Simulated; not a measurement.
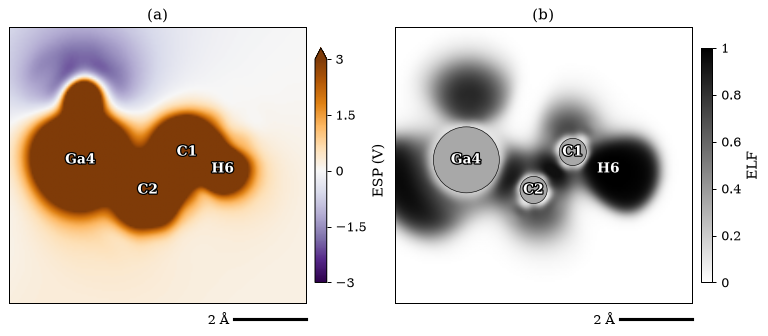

*C2H5FGa (SMILES C[CH2][Ga][F]) (doublet). (a) electrostatic potential; (b) electron localisation function on the plane of atoms C1, C2 and Ga4. Grey discs cover the atomic cores in the ELF map.*

Geometry: PBE0-D3(BJ)/pcseg-1.

Computed with isolated molecule in a Gaussian basis; Kohn-Sham density functional theory, functional PBE0.

The calculation's input:

```
crystal:
  periodic: [false, false, false]
  atoms:
    - {symbol: C, position_ang: [-0.338187, -0.428353, 0.416940]}
    - {symbol: C, position_ang: [1.156773, -0.460148, 0.162933]}
    - {symbol: F, position_ang: [0.261926, 1.060666, -2.472729]}
    - {symbol: Ga, position_ang: [1.613003, 0.103770, -1.751514]}
    - {symbol: H, position_ang: [-0.874256, -1.161365, -0.197325]}
    - {symbol: H, position_ang: [-0.555801, -0.663485, 1.469059]}
    - {symbol: H, position_ang: [1.708518, 0.256151, 0.789092]}
    - {symbol: H, position_ang: [-0.770247, 0.554060, 0.197020]}
    - {symbol: H, position_ang: [1.605079, -1.447957, 0.326323]}
basis:
  gaussian: {orbitals: def2-TZVPD}
magnetization: {spin_polarized: true, initial_magnetization: 1}
hamiltonian: {xc: {name: PBE0}}
output: {forces: true, orbitals: {seedname: orbitals}}
```

Command:

```sh
dft run input.yaml --threads 2 --pin off --max-ram 4350MiB --events-out events.jsonl --progress --plain --runs-dir runs
```

**Read the bonding off the picture.**

The section cuts through C, Ga and H sites. C–C (1.52 Å): the ELF peaks at about 0.95 between the atoms, as expected for a shared electron pair. C–Ga (2.05 Å): the ELF peaks at about 0.90 in the valence shell of C, 0.7 Å from its nucleus, and is about 0.55 at the midpoint. C–H (1.10 Å): the ELF climbs to about 1 towards the hydrogen, as it does in any bond to H; a covalent bond by its length. The ELF also peaks beside F3, away from the bonds: non-bonding electrons, paired or unpaired. Outside the dense part of the molecule the potential is most negative (−2.0 V) near F3, which lies off the plane.

Cost: the run behind this (9 atoms in its input) needed 11 s of wall time on 2 threads of Arm Neoverse V1. The host was shared with other jobs. The program was a development build.
